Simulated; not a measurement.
# Ir³⁺: atomic calculation

Ir³⁺ (Z = 77, 74 electrons) in the configuration [Xe] 4f14 5d6 (5d: 4.5 up, 1.5 down). Computed at this level: scalar-relativistic Kohn-Sham, r2SCAN, spin-polarised, spherical densities, finite nucleus (the in-house radial solver).

Input:
```
Z 77
configuration [Xe] 4f14 5d4.5 5d1.5
relativity scalar-relativistic
functional r2scan,r2scan
spin polarised
nucleus finite rms 5.4032 fm
c 137.035999084
```

Energies in input and log are in hartree, lengths in bohr (the nuclear radius in fm).

Hardware: 1 CPU thread, shared host.

The program's output:
```
1s      1   1.0000       -2801.41966381
2s      1   1.0000        -492.04898497
2p      1   3.0000        -427.57931416
3s      1   1.0000        -116.36978127
3p      1   3.0000         -97.43232960
3d      1   5.0000         -76.53503270
4s      1   1.0000         -25.97403993
4p      1   3.0000         -19.73511555
4d      1   5.0000         -12.03036118
4f      1   7.0000          -3.48438446
5s      1   1.0000          -4.86750287
5p      1   3.0000          -3.25678879
5d      1   4.5000          -1.40349513
1s      2   1.0000       -2801.42018573
2s      2   1.0000        -492.03724919
2p      2   3.0000        -427.57021644
3s      2   1.0000        -116.36849869
3p      2   3.0000         -97.43010699
3d      2   5.0000         -76.52818775
4s      2   1.0000         -25.96472239
4p      2   3.0000         -19.72706166
4d      2   5.0000         -12.02065197
4f      2   7.0000          -3.46878029
5s      2   1.0000          -4.79803385
5p      2   3.0000          -3.16720208
5d      2   1.5000          -1.29714841
Etot -17824.036147456914
Ekin 19808.9599161788
Encl -44137.50380648181
Eh 6850.264226636869
Exc -345.75648379077734
err 6.264385145165089e-07
it 12
```

Orbitals:

| orbital | occupation | energy (eV) | ⟨r⟩ (bohr) | outer maximum (bohr) |
| --- | --- | --- | --- | --- |
| 1s down | 1 | −76230.5 | 0.01744 | 0.0108 |
| 1s up | 1 | −76230.5 | 0.01744 | 0.0108 |
| 2s up | 1 | −13389.3 | 0.07360 | 0.0623 |
| 2s down | 1 | −13389.0 | 0.07360 | 0.0623 |
| 2p up | 3 | −11635.0 | 0.06624 | 0.0514 |
| 2p down | 3 | −11634.8 | 0.06624 | 0.0514 |
| 3s up | 1 | −3166.6 | 0.1903 | 0.175 |
| 3s down | 1 | −3166.5 | 0.1903 | 0.175 |
| 3p up | 3 | −2651.3 | 0.1912 | 0.174 |
| 3p down | 3 | −2651.2 | 0.1912 | 0.174 |
| 3d up | 5 | −2082.6 | 0.1733 | 0.142 |
| 3d down | 5 | −2082.4 | 0.1733 | 0.142 |
| 4s up | 1 | −706.790 | 0.4233 | 0.397 |
| 4s down | 1 | −706.536 | 0.4234 | 0.397 |
| 4p up | 3 | −537.020 | 0.4502 | 0.417 |
| 4p down | 3 | −536.801 | 0.4502 | 0.417 |
| 4d up | 5 | −327.363 | 0.4783 | 0.426 |
| 4d down | 5 | −327.099 | 0.4782 | 0.426 |
| 5s up | 1 | −132.452 | 0.9818 | 0.893 |
| 5s down | 1 | −130.561 | 0.9759 | 0.890 |
| 4f up | 7 | −94.815 | 0.5356 | 0.396 |
| 4f down | 7 | −94.390 | 0.5335 | 0.396 |
| 5p up | 3 | −88.622 | 1.130 | 1.00 |
| 5p down | 3 | −86.184 | 1.122 | 0.999 |
| 5d up | 4.5 | −38.191 | 1.529 | 1.27 |
| 5d down | 1.5 | −35.297 | 1.541 | 1.26 |

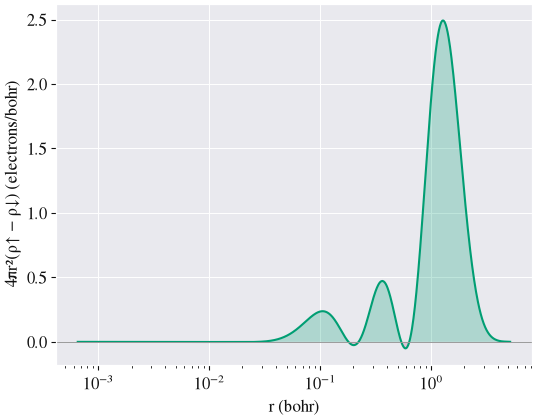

Figure 1. The radial spin density. The curve integrates to 3 unpaired electrons, held by 5d (+3). Its largest value, 2.49 electrons/bohr, lies near r = 1.3 bohr. Regions of the opposite sign hold 0.0040 electrons in all, from the polarisation of filled shells.

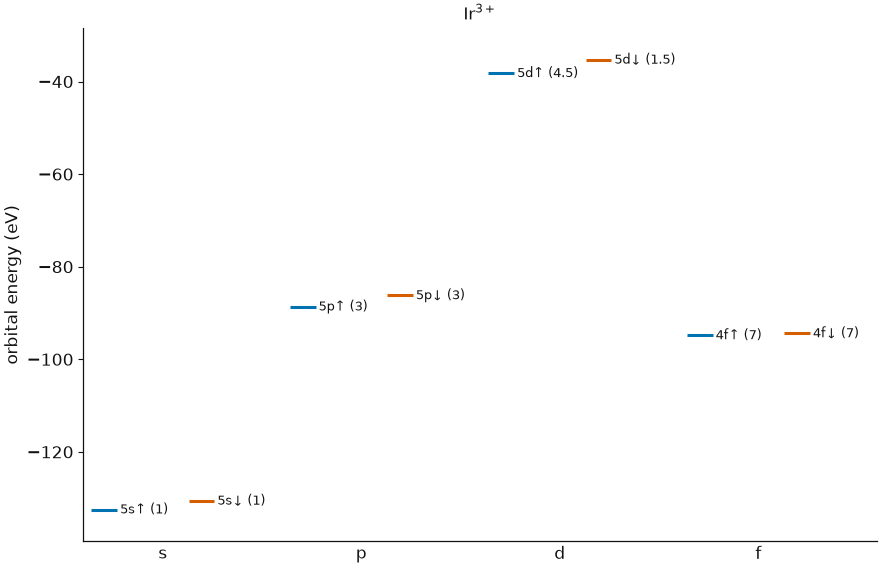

Figure 2. The outer levels are drawn (occupations in brackets, up spins at the left of each column and down spins at the right). The highest occupied level is 5d down at −35.3 eV. The highest 4 occupied levels, from the top down, are 5d down (−35.3 eV), 5d up (−38.2 eV), 5p down (−86.2 eV), 5p up (−88.6 eV). The largest exchange splitting (down less up) among the shells drawn in both spins is that of 5d, 2.89 eV.

Summary:

| quantity | value |
| --- | --- |
| outcome | converged |
| total energy | −17824.0361 hartree |
| kinetic energy | 19808.9599 hartree |
| electron–nucleus energy | −44137.5038 hartree |
| Hartree energy | 6850.2642 hartree |
| exchange–correlation energy | −345.756484 hartree |
| radius at density 0.001 e/bohr³ | 3.34 bohr |
| SCF iterations | 12 |

Run time: the run behind this took 0.23 s of wall time on one thread (processor not recorded).
